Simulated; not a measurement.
# C2H8AlNO2: molecular dynamics

Purpose: to follow the molecule's vibrations and see whether its bonds hold. The start is relaxed first. Runs: 133 steps of 0.25 fs under a Nosé-Hoover thermostat at 500 K; 166 steps of 0.5 fs under a Langevin thermostat at 700 K; 40 steps of 2 fs at constant energy, with velocities drawn for 500 K. SMILES of the start: CO[CH](O)[AlH][NH2].

Program: an electronic-structure code. Level of theory: RKS PBE0/STO-3G. These are calculated values, not measurements.

**1. Starting point**

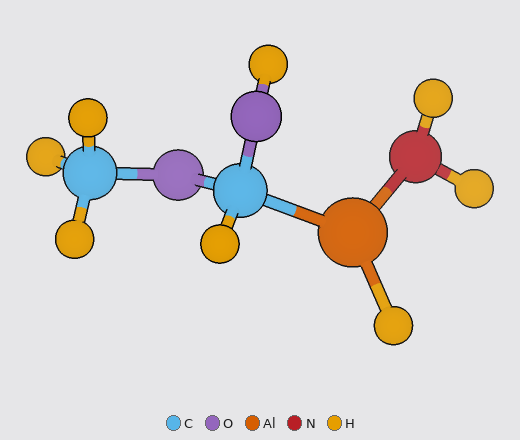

The starting structure, seen from a chosen angle (carbon blue, oxygen purple, aluminium orange, nitrogen red, hydrogen amber).

As a file:

```xyz
14

C    -0.0784   -2.4605   -0.1661
O    -0.4993   -1.0627   -0.3024
C     0.5628   -0.2302    0.0385
O     0.8322   -0.1720    1.4425
Al    0.2640    1.6007   -0.6775
N    -1.2723    2.6034   -0.0818
H    -0.9859   -3.0422   -0.3985
H     0.7061   -2.6639   -0.9167
H     0.2062   -2.6396    0.8995
H     1.5491   -0.5618   -0.4000
H    -0.1399    0.0339    1.8553
H     1.2996    2.2667   -1.6862
H    -1.2648    3.5561   -0.5438
H    -1.1924    2.7428    0.9660
```

**2. Preparing the start**

input.yaml

```yaml
crystal:
  periodic: [false, false, false]
  atoms:
    - { symbol: C, position_ang: [-0.0784, -2.4605, -0.1661] }
    - { symbol: O, position_ang: [-0.4993, -1.0627, -0.3024] }
    - { symbol: C, position_ang: [0.5628, -0.2302, 0.0385] }
    - { symbol: O, position_ang: [0.8322, -0.172, 1.4425] }
    - { symbol: Al, position_ang: [0.264, 1.6007, -0.6775] }
    - { symbol: "N", position_ang: [-1.2723, 2.6034, -0.0818] }
    - { symbol: H, position_ang: [-0.9859, -3.0422, -0.3985] }
    - { symbol: H, position_ang: [0.7061, -2.6639, -0.9167] }
    - { symbol: H, position_ang: [0.2062, -2.6396, 0.8995] }
    - { symbol: H, position_ang: [1.5491, -0.5618, -0.4] }
    - { symbol: H, position_ang: [-0.1399, 0.0339, 1.8553] }
    - { symbol: H, position_ang: [1.2996, 2.2667, -1.6862] }
    - { symbol: H, position_ang: [-1.2648, 3.5561, -0.5438] }
    - { symbol: H, position_ang: [-1.1924, 2.7428, 0.966] }
basis:
  gaussian: { orbitals: STO-3G }
hamiltonian:
  xc: pbe0
relax:
  f_tol: 0.02
  max_steps: 40
output:
  orbitals: {}
```

Started as:

```sh
$ dft run input.yaml --threads 1 --pin off --max-ram 2048MiB --backend cpu --events-out ev --progress --plain --runs-dir out
```

The log of the run, shortened:

```text
Warning: RAYON_NUM_THREADS=1 ignored (pool sized by the plan → 1); use --threads N
[...]
Functional definition: PBE0
[...]
621 factors; integrals over basis functions are off by at most 1.6e-5 eV
[...]
mean field -14191.94679338 eV, -521.5444250097 hartree, gradient 2.5e-5 eV, S^2 0.000000; 0 other end points of the search recorded, 0 dependent functions left out
[...]
reference -14191.94681439 eV, -521.5444257816 hartree; 28, 28 occupied and 14, 14 virtual orbitals, 621 factors
relax step   1: F+E_penalty+E_count = -14191.94679338 eV  Δ(F+E_penalty+E_count) = +0.000e0 eV  max|allowed force component| = 2.930e0 eV/Å  Δτ_max = 0.0000 Å  (24 SCF iters, accepted)
[...]
relax step   4: F+E_penalty+E_count = -14192.89192821 eV  Δ(F+E_penalty+E_count) = -1.196e-1 eV  max|allowed force component| = 1.082e0 eV/Å  Δτ_max = 0.1998 Å  (31 SCF iters, accepted)
[...]
relax step   7: F+E_penalty+E_count = -14193.00565218 eV  Δ(F+E_penalty+E_count) = -2.732e-2 eV  max|allowed force component| = 1.327e-1 eV/Å  Δτ_max = 0.0490 Å  (26 SCF iters, accepted)
[...]
relax step  10: F+E_penalty+E_count = -14193.00673802 eV  Δ(F+E_penalty+E_count) = -1.057e-4 eV  max|allowed force component| = 1.419e-1 eV/Å  Δτ_max = 0.0644 Å  (25 SCF iters, accepted)
[...]
relax step  11: F+E_penalty+E_count = -14193.00816061 eV  Δ(F+E_penalty+E_count) = -1.423e-3 eV  max|allowed force component| = 3.499e-2 eV/Å  Δτ_max = 0.0208 Å  (26 SCF iters, accepted)
[...]
reference -14193.00831788 eV, -521.5834353154 hartree; 28, 28 occupied and 14, 14 virtual orbitals, 621 factors
Total energy: -14193.00831788 eV, -521.5834353154 hartree
Atom 0 at    -0.097109    -2.389399    -0.173753 Å, force    -0.003451     0.000404    -0.002030 eV/Å
Atom 1 at    -0.418661    -1.008642    -0.516344 Å, force     0.001760    -0.000622     0.001246 eV/Å
Atom 2 at     0.628469    -0.127081     0.031095 Å, force     0.006308     0.006433     0.007227 eV/Å
Atom 3 at     0.683943    -0.211959     1.492684 Å, force     0.005446    -0.002365    -0.003090 eV/Å
Atom 4 at     0.265178     1.613576    -0.770237 Å, force    -0.005218     0.003222    -0.000327 eV/Å
Atom 5 at    -0.833430     2.639434     0.070617 Å, force    -0.003582    -0.006595     0.008761 eV/Å
Atom 6 at    -0.937326    -3.019469    -0.513037 Å, force    -0.000524    -0.000934    -0.000280 eV/Å
Atom 7 at     0.830327    -2.737419    -0.673304 Å, force    -0.000663     0.000207    -0.000459 eV/Å
Atom 8 at     0.034672    -2.526437     0.917366 Å, force    -0.000431    -0.000653    -0.000821 eV/Å
Atom 9 at     1.630249    -0.519599    -0.272120 Å, force    -0.002975    -0.000140     0.000219 eV/Å
Atom 10 at    -0.227754     0.159465     1.764261 Å, force    -0.002434     0.001268    -0.000370 eV/Å
Atom 11 at     0.889474     2.105302    -2.035791 Å, force     0.001655    -0.000307    -0.000536 eV/Å
Atom 12 at    -1.126620     3.580474    -0.237580 Å, force     0.002695    -0.001428    -0.006349 eV/Å
Atom 13 at    -1.334412     2.412454     0.944943 Å, force     0.001413     0.001511    -0.003192 eV/Å
Dipole moment:    -0.149511     0.264495     0.017027 e Å
```

It took 41 s on 1 thread of Arm Neoverse V2, shared host; peak memory 0.15 GiB.

Relaxation path:

| step | energy from step 1 (eV) | largest force component (eV/Å) |
| --- | --- | --- |
| 1 | 0.0000 | 2.9304 |
| 2 | -0.7025 | 1.4320 |
| 3 | -0.8255 | 1.3867 |
| 4 | -0.9451 | 1.0815 |
| 5 | -1.0088 | 0.6173 |
| 6 | -1.0315 | 0.9931 |
| 7 | -1.0589 | 0.1327 |
| 8x | -1.0587 | 0.0834 |
| 9 | -1.0598 | 0.0653 |
| 10 | -1.0599 | 0.1419 |
| 11 | -1.0614 | 0.0350 |
| 12 | -1.0615 | 0.0088 |

Step 1 is the start. 1 step was tried and not accepted (8; marked x where the table lists them).

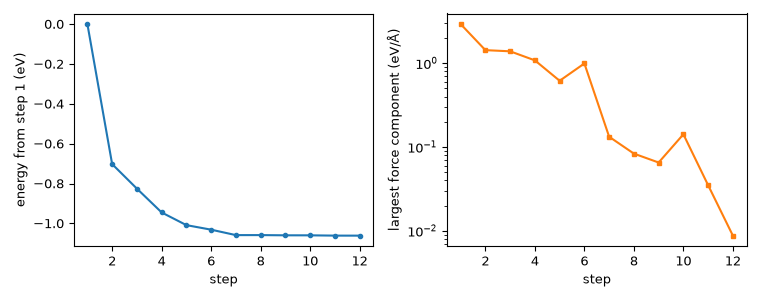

Energy and largest force along the relaxation.

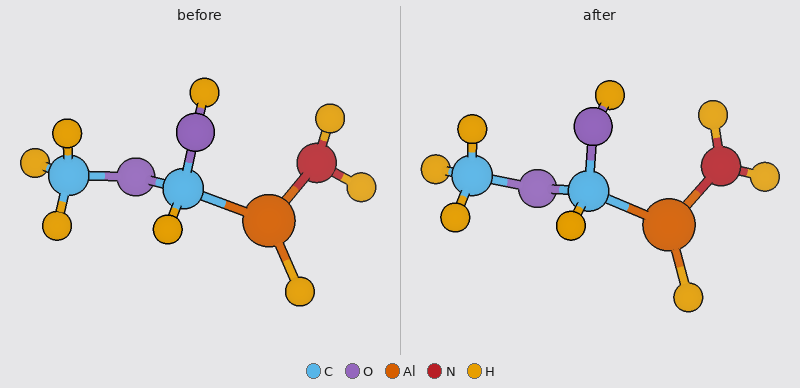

The structure before (left) and after (right), drawn at the same scale.

After: Bond lengths: C1–O2 1.459 Å, O2–C3 1.474 Å, C3–O4 1.465 Å, C3–Al5 1.950 Å, Al5–N6 1.722 Å, C1–H7 1.104 Å, C1–H8 1.109 Å, C1–H9 1.108 Å, C3–H10 1.118 Å, O4–H11 1.021 Å, Al5–H12 1.494 Å, N6–H13 1.033 Å, N6–H14 1.033 Å. Angles (14 of 20 angles, heavy atoms first): C1–O2–C3 108.8°, O2–C3–O4 111.3°, O2–C3–Al5 104.4°, O4–C3–Al5 117.9°, C3–Al5–N6 116.7°, O2–C1–H7 107.5°, O2–C1–H8 112.1°, O2–C1–H9 112.0°, O2–C3–H10 109.0°, O4–C3–H10 102.5°, Al5–C3–H10 111.6°, C3–O4–H11 102.1°, C3–Al5–H12 124.3°, N6–Al5–H12 118.9°.

**3. Run 1**

133 steps of 0.25 fs under a Nosé-Hoover thermostat at 500 K, from the relaxed start.

input.yaml

```yaml
crystal:
  periodic: [false, false, false]
  atoms:
    - { symbol: C, position_ang: [-0.097109, -2.389399, -0.173753] }
    - { symbol: O, position_ang: [-0.418661, -1.008642, -0.516344] }
    - { symbol: C, position_ang: [0.628469, -0.127081, 0.031095] }
    - { symbol: O, position_ang: [0.683943, -0.211959, 1.492684] }
    - { symbol: Al, position_ang: [0.265178, 1.613576, -0.770237] }
    - { symbol: "N", position_ang: [-0.83343, 2.639434, 0.070617] }
    - { symbol: H, position_ang: [-0.937326, -3.019469, -0.513037] }
    - { symbol: H, position_ang: [0.830327, -2.737419, -0.673304] }
    - { symbol: H, position_ang: [0.034672, -2.526437, 0.917366] }
    - { symbol: H, position_ang: [1.630249, -0.519599, -0.27212] }
    - { symbol: H, position_ang: [-0.227754, 0.159465, 1.764261] }
    - { symbol: H, position_ang: [0.889474, 2.105302, -2.035791] }
    - { symbol: H, position_ang: [-1.12662, 3.580474, -0.23758] }
    - { symbol: H, position_ang: [-1.334412, 2.412454, 0.944943] }
basis:
  gaussian: { orbitals: STO-3G }
hamiltonian:
  xc: pbe0
md:
  timestep: 0.25
  n_steps: 133
  ensemble: nvt_nose_hoover
  temperature: 500.0
  initial_velocities: maxwell_boltzmann
  seed: 130656
  nose_hoover: { tau: 1.0, chain_length: 1 }
```

Started as:

```sh
$ dft run input.yaml --threads 1 --pin off --max-ram 2048MiB --backend cpu --events-out ev --progress --plain --runs-dir out
```

The log of the run, shortened:

```text
Warning: RAYON_NUM_THREADS=1 ignored (pool sized by the plan → 1); use --threads N
[...]
[... 1 set-up line as earlier in the session ...]
[...]
621 factors; integrals over basis functions are off by at most 1.2e-5 eV
[...]
mean field -14193.00830298 eV, -521.5834347681 hartree, gradient 4.0e-5 eV, S^2 0.000000; 0 other end points of the search recorded, 0 dependent functions left out
[...]
reference -14193.00832423 eV, -521.5834355489 hartree; 28, 28 occupied and 14, 14 virtual orbitals, 621 factors
md step     0: t =     0.00 fs  T =   500.0 K  F+E_penalty+E_count = -14193.00830298 eV  E_kin = 0.775560 eV  conserved = -14192.23274299 eV  (22 SCF iters)
[...]
md step    16: t =     4.00 fs  T =   610.9 K  F+E_penalty+E_count = -14192.50739236 eV  E_kin = 0.947606 eV  conserved = -14192.23207858 eV  (23 SCF iters)
[...]
md step    32: t =     8.00 fs  T =   776.3 K  F+E_penalty+E_count = -14192.07555835 eV  E_kin = 1.204088 eV  conserved = -14192.23155222 eV  (27 SCF iters)
[...]
md step    48: t =    12.00 fs  T =   781.1 K  F+E_penalty+E_count = -14191.95194021 eV  E_kin = 1.211514 eV  conserved = -14192.23164444 eV  (27 SCF iters)
[...]
md step    64: t =    16.00 fs  T =   735.5 K  F+E_penalty+E_count = -14191.69982158 eV  E_kin = 1.140912 eV  conserved = -14192.23115742 eV  (27 SCF iters)
md step    65: t =    16.25 fs  T =   793.4 K  F+E_penalty+E_count = -14191.70933671 eV  E_kin = 1.230725 eV  conserved = -14192.23109512 eV  (27 SCF iters)
```

**4. The output, continued: dynamics from the start**

Output, continued, shortened:

```text
md step    66: t =    16.50 fs  T =   793.9 K  F+E_penalty+E_count = -14191.71539025 eV  E_kin = 1.231443 eV  conserved = -14192.23101386 eV  (27 SCF iters)
[...]
md step    83: t =    20.75 fs  T =   582.5 K  F+E_penalty+E_count = -14192.35791202 eV  E_kin = 0.903527 eV  conserved = -14192.23227100 eV  (27 SCF iters)
[...]
md step   100: t =    25.00 fs  T =   581.5 K  F+E_penalty+E_count = -14192.38966765 eV  E_kin = 0.902045 eV  conserved = -14192.23187796 eV  (27 SCF iters)
[...]
md step   117: t =    29.25 fs  T =   578.3 K  F+E_penalty+E_count = -14192.30002050 eV  E_kin = 0.897073 eV  conserved = -14192.23138293 eV  (23 SCF iters)
[...]
md step   132: t =    33.00 fs  T =   559.1 K  F+E_penalty+E_count = -14192.37053046 eV  E_kin = 0.867165 eV  conserved = -14192.23179659 eV  (27 SCF iters)
[...]
Atom 4 at     0.233084     1.626194    -0.822950 Å, force    -0.830117    -0.423052    -0.017695 eV/Å
Atom 5 at    -0.733277     2.642173     0.177239 Å, force     0.190565    -0.380464     1.160097 eV/Å
Atom 6 at    -0.962237    -2.966230    -0.647128 Å, force    -0.911993    -0.511917    -0.151911 eV/Å
Atom 7 at     0.759232    -2.920862    -0.680812 Å, force     1.096467    -0.219401     0.016038 eV/Å
Atom 8 at    -0.123191    -2.625553     0.885163 Å, force     0.342794    -0.507301     0.414127 eV/Å
Atom 9 at     1.731947    -0.205264    -0.153524 Å, force    -1.217903    -0.802034    -0.109599 eV/Å
Atom 10 at    -0.275662     0.260836     1.835456 Å, force     0.071940    -0.103995    -0.648498 eV/Å
Atom 11 at     0.532296     1.858661    -2.285452 Å, force    -0.054874     0.254641     0.447050 eV/Å
Atom 12 at    -1.110971     3.467171    -0.281702 Å, force    -0.621642     1.130658     0.274542 eV/Å
Atom 13 at    -0.969695     2.624235     1.224209 Å, force     0.408858     0.052639    -2.029051 eV/Å
Dipole moment:    -0.043394     0.451741    -0.015507 e Å
```

Wall time 6.2 min (1 thread of Arm Neoverse V2, shared host); peak memory 0.11 GiB.

**5. Frames and traces**

The trajectory, every 6 steps (energies from step 0):

| time (fs) | T (K) | potential energy change (meV/atom) | conserved energy change (meV/atom) |
| --- | --- | --- | --- |
| 0.0 | 500 | 0.0 | 0.00 |
| 1.5 | 425 | 12.6 | 0.06 |
| 3.0 | 561 | 27.2 | 0.08 |
| 4.5 | 517 | 42.6 | 0.06 |
| 6.0 | 353 | 63.1 | 0.12 |
| 7.5 | 774 | 67.6 | 0.10 |
| 9.0 | 410 | 66.8 | 0.06 |
| 10.5 | 302 | 69.2 | 0.06 |
| 12.0 | 781 | 75.5 | 0.08 |
| 13.5 | 392 | 93.6 | 0.12 |
| 15.0 | 374 | 97.1 | 0.11 |
| 16.5 | 794 | 92.4 | 0.12 |
| 18.0 | 362 | 86.8 | 0.15 |
| 19.5 | 509 | 62.6 | 0.08 |
| 21.0 | 534 | 45.8 | 0.04 |
| 22.5 | 357 | 48.0 | 0.09 |
| 24.0 | 653 | 43.2 | 0.06 |
| 25.5 | 452 | 46.5 | 0.07 |
| 27.0 | 384 | 49.2 | 0.08 |
| 28.5 | 693 | 48.5 | 0.07 |
| 30.0 | 419 | 50.7 | 0.10 |
| 31.5 | 455 | 43.0 | 0.05 |
| 33.0 | 559 | 45.6 | 0.07 |
| 33.2 | 535 | 47.7 | 0.08 |

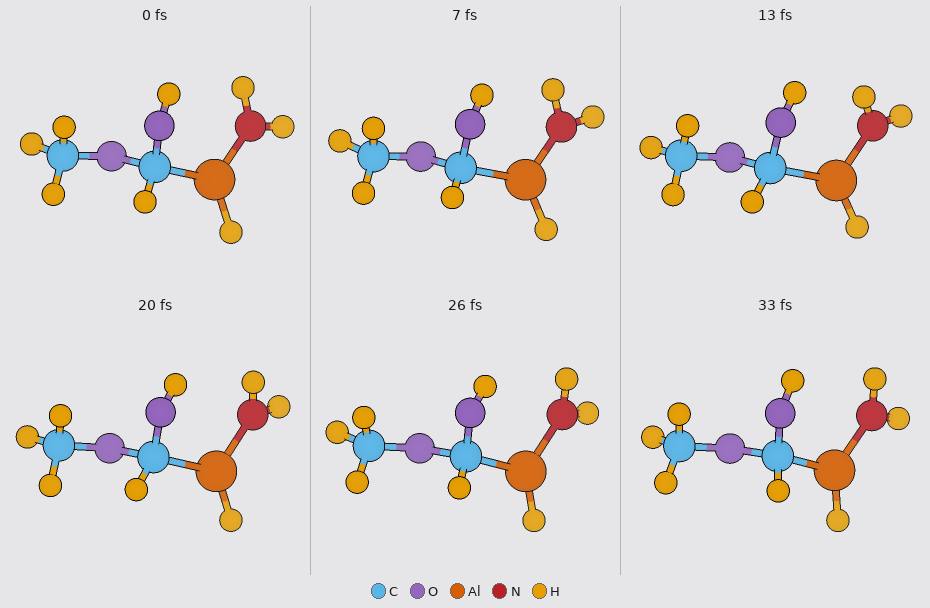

The system at six times, viewed from a chosen angle. Sticks join atoms within a bonding distance in each frame.

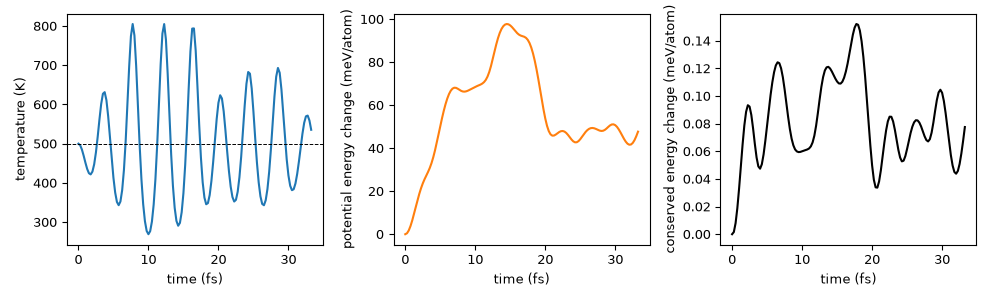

Traces against time; each panel has its own scale. The dashed line is the set temperature.

**6. Snapshots as a file**

Positions (Å) and forces (eV/Å):

```xyz
14
time_fs=4.8 T=462 dE=0.6492
C    -0.101   -2.372   -0.197    0.070   -2.307    1.599
O    -0.416   -1.022   -0.521    0.119    0.091   -0.298
C     0.635   -0.206    0.015    1.592    2.797    1.649
O     0.687   -0.206    1.532   -2.092    0.676   -1.430
Al    0.256    1.635   -0.782    0.478   -1.400    0.393
N    -0.821    2.655    0.055   -1.730    0.752    2.300
H    -0.956   -3.036   -0.436    0.346    0.137   -0.707
H     0.874   -2.751   -0.569   -0.316    0.115   -1.058
H     0.052   -2.561    0.885   -0.328    0.658    0.408
H     1.696   -0.583   -0.096   -0.729   -0.191   -1.234
H    -0.251    0.228    1.685    0.862   -0.516    0.613
H     0.785    2.209   -2.022    0.403    0.044   -0.708
H    -1.276    3.591   -0.098    0.865   -0.684   -0.696
H    -1.206    2.399    1.007    0.460   -0.173   -0.831
14
time_fs=9.5 T=302 dE=0.9476
C    -0.101   -2.387   -0.199   -0.186   -2.416    0.943
O    -0.411   -1.041   -0.533    0.134    0.622   -0.256
C     0.670   -0.268    0.023   -0.715    4.485    1.806
O     0.669   -0.190    1.568    0.322   -0.719   -2.379
Al    0.246    1.657   -0.799    1.231   -0.817   -1.383
N    -0.822    2.685    0.063    0.613   -1.902    1.397
H    -0.950   -3.062   -0.490    0.637    0.434   -0.128
H     0.870   -2.747   -0.639   -0.680    0.140   -0.034
H     0.010   -2.476    0.909    0.023   -0.158   -0.233
H     1.661   -0.728   -0.104    0.440   -0.200   -0.809
H    -0.214    0.267    1.724   -0.823    0.305    0.296
H     0.709    2.352   -2.126   -0.163   -1.074    1.013
H    -1.343    3.544   -0.064   -0.218    0.805   -0.422
H    -0.983    2.328    1.022   -0.615    0.495    0.188
14
time_fs=14.2 T=291 dE=1.3646
C    -0.104   -2.441   -0.182   -0.365    1.837   -0.698
O    -0.403   -1.053   -0.549    0.209    0.788    0.624
C     0.702   -0.256    0.062   -1.031    2.013   -1.235
O     0.648   -0.180    1.576   -0.123   -0.458   -1.053
Al    0.245    1.673   -0.826    0.070   -1.819    1.418
N    -0.820    2.695    0.094    0.586   -0.905    0.076
H    -0.878   -3.049   -0.605   -1.423   -0.873    0.225
H     0.774   -2.731   -0.750    1.351   -0.554    0.467
H    -0.032   -2.424    0.911    0.380   -1.169    0.302
H     1.642   -0.878   -0.270   -0.869    1.807    1.336
H    -0.245    0.322    1.813    0.959   -0.621   -0.995
H     0.613    2.301   -2.083    0.533   -0.033   -1.155
H    -1.393    3.556   -0.107    0.731   -0.955    0.496
H    -0.857    2.355    1.074   -1.010    0.941    0.192
14
time_fs=19.0 T=405 dE=1.0114
C    -0.113   -2.483   -0.177   -0.532    0.395   -2.406
O    -0.391   -1.058   -0.559    0.359   -0.070    1.380
C     0.713   -0.199    0.092   -4.123    2.179   -1.356
O     0.628   -0.178    1.567    1.694   -1.229   -1.076
Al    0.246    1.677   -0.848   -0.109   -1.607    1.726
N    -0.804    2.688    0.134    1.040   -1.496    0.829
H    -0.965   -3.129   -0.651    1.369    1.218    1.437
H     0.829   -2.796   -0.751   -0.768    0.028    1.286
H    -0.015   -2.576    0.936   -0.022   -0.437   -0.699
H     1.554   -0.769   -0.253    2.257   -0.038    0.474
H    -0.212    0.328    1.762   -0.963    0.558   -0.228
H     0.589    2.200   -2.200    0.103   -0.189   -0.200
H    -1.372    3.497   -0.105   -0.226    0.729   -0.517
H    -0.904    2.545    1.167   -0.080   -0.040   -0.649
14
time_fs=23.8 T=597 dE=0.6164
C    -0.121   -2.495   -0.197    0.932    2.129    0.978
O    -0.378   -1.062   -0.551    0.905   -0.158    1.083
C     0.675   -0.139    0.089    0.594   -0.786   -1.591
O     0.625   -0.185    1.550   -1.121    0.789   -0.689
Al    0.246    1.670   -0.852   -0.178   -1.129    0.964
N    -0.785    2.671    0.163   -0.095    0.405   -0.319
H    -0.942   -3.086   -0.531   -1.232   -0.752   -0.978
H     0.817   -2.857   -0.603    0.673   -0.288   -0.967
H    -0.011   -2.734    0.870   -0.274    0.636    0.609
H     1.717   -0.618   -0.130   -1.376    0.889    0.069
H    -0.248    0.358    1.685    0.579   -0.527    0.469
H     0.587    2.099   -2.292   -0.233   -0.302    0.934
H    -1.335    3.495   -0.166    0.504   -0.314   -0.254
H    -0.959    2.662    1.190    0.322   -0.593   -0.309
14
time_fs=28.5 T=693 dE=0.6788
C    -0.117   -2.481   -0.207    0.150   -1.306    0.939
O    -0.353   -1.067   -0.528    0.700    0.181   -0.081
C     0.638   -0.086    0.059   -0.455   -0.304    0.574
O     0.612   -0.184    1.523   -0.693    0.699   -0.360
Al    0.243    1.652   -0.846   -1.046   -1.220    2.534
N    -0.764    2.656    0.185    0.705    0.196   -2.866
H    -1.024   -3.090   -0.549    1.278    0.995   -0.238
H     0.850   -2.939   -0.600   -1.031    0.680   -0.319
H    -0.063   -2.760    0.885   -0.073    0.958   -0.323
H     1.700   -0.333   -0.022    0.812   -0.993   -1.393
H    -0.245    0.325    1.712   -0.386   -0.059    0.632
H     0.549    1.947   -2.238    0.173    0.380   -0.828
H    -1.218    3.470   -0.284    0.085   -0.102    0.729
H    -0.958    2.658    1.177   -0.217   -0.105    1.000
14
time_fs=33.2 T=535 dE=0.6676
C    -0.107   -2.477   -0.200    0.091    1.582    0.403
O    -0.320   -1.069   -0.507   -0.266    1.119   -1.445
C     0.602   -0.045    0.037    1.425   -1.579    0.997
O     0.590   -0.174    1.494    0.277    0.388    0.690
Al    0.233    1.626   -0.823   -0.830   -0.423   -0.018
N    -0.733    2.642    0.177    0.191   -0.381    1.160
H    -0.962   -2.966   -0.647   -0.912   -0.512   -0.152
H     0.759   -2.921   -0.681    1.097   -0.219    0.016
H    -0.123   -2.626    0.885    0.343   -0.507    0.414
H     1.732   -0.205   -0.153   -1.218   -0.802   -0.110
H    -0.276    0.261    1.835    0.072   -0.104   -0.648
H     0.532    1.859   -2.285   -0.055    0.255    0.447
H    -1.111    3.467   -0.282   -0.622    1.131    0.275
H    -0.970    2.624    1.224    0.409    0.053   -2.029
```

On run 1: Against a set 500 K the second half averages 496 K with a spread of 110 K. A thermostat time of 1 fs is as short as the fastest vibrations or shorter, so the thermostat can drive swings of its own. The conserved energy strays from its start by at most 0.15 meV/atom, 0.3 % of the mean kinetic energy, which is good for a step of 0.25 fs. The bonding pattern survives the run.

(Continued in part 2 of 2.)
